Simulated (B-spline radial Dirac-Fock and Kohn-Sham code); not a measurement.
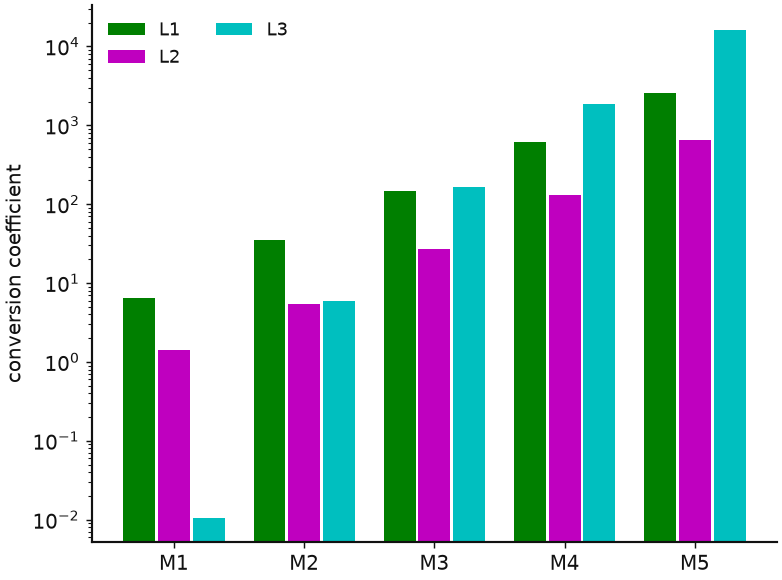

Figure. Internal conversion coefficients by shell for magnetic multipoles at a transition energy of 172 keV (K and L shells). It refers to flerovium (Z = 114). Level of theory: a Dirac–Hartree–Slater potential of the neutral atom, no hole, surface-current nucleus; calculated with a radial B-spline solver.

Summarise the result.

The shells shown sum to 7.91 (M1), 46.5 (M2), 340 (M3), 2630 (M4), 19600 (M5). The largest bar is L1 for M1, L1 for M2, L3 for M3, L3 for M4, L3 for M5. The K shell is closed at this energy.
